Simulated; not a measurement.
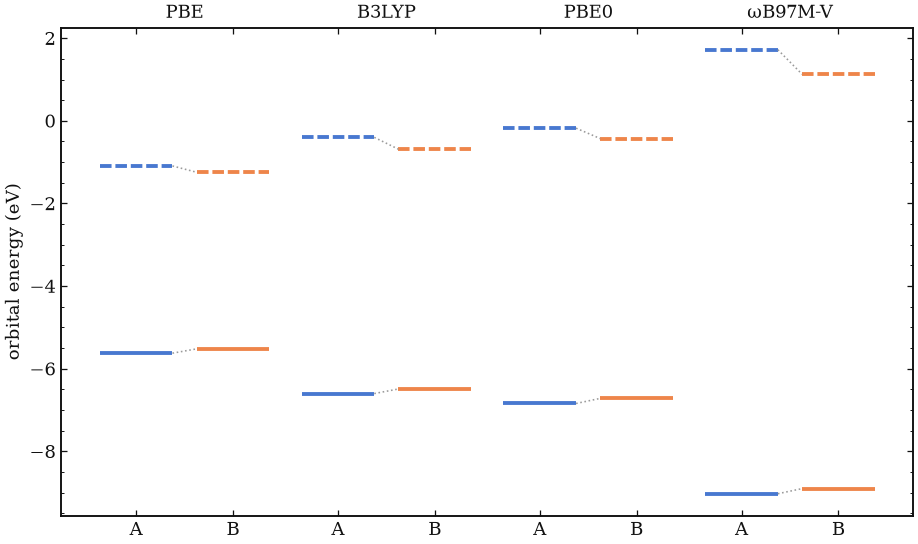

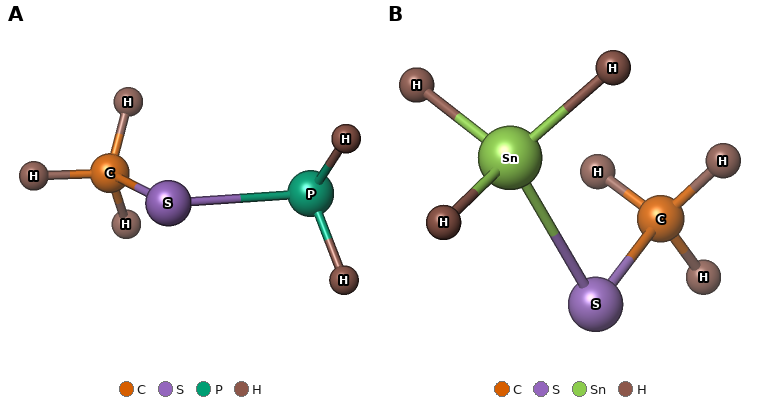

One change: A, CH₅PS (SMILES CSP), becomes B, CH₆SSn (SMILES C[S][SnH3]). PH₂ on S is replaced by SnH₃. HOMO (solid) and LUMO (dashed) computed in def2-TZVPP at PBE0-D4/def2-TZVP geometries, both minima by their frequencies, gas phase. Empty levels above zero depend strongly on the basis.

**What does the change do to HOMO and LUMO?**

PBE: the HOMO rises by 0.10 eV, the LUMO falls by 0.15 eV, and the separation goes from 4.53 to 4.27 eV. B3LYP: the HOMO rises by 0.11 eV, the LUMO falls by 0.29 eV, and the separation goes from 6.20 to 5.80 eV. PBE0: the HOMO rises by 0.12 eV, the LUMO falls by 0.25 eV, and the separation goes from 6.66 to 6.29 eV. ωB97M-V: the HOMO rises by 0.12 eV, the LUMO falls by 0.59 eV, and the separation goes from 10.75 to 10.03 eV.

**Do the functionals agree on the effect?**

They agree on the direction for both levels; the HOMO shift lies between 0.10 and 0.12 eV and the LUMO shift between −0.59 and −0.15 eV, while the separations themselves differ by up to 6.2 eV between functionals.

Caveats: core potentials past krypton; spin-orbit coupling is left out, and with Sn it can shift these values.
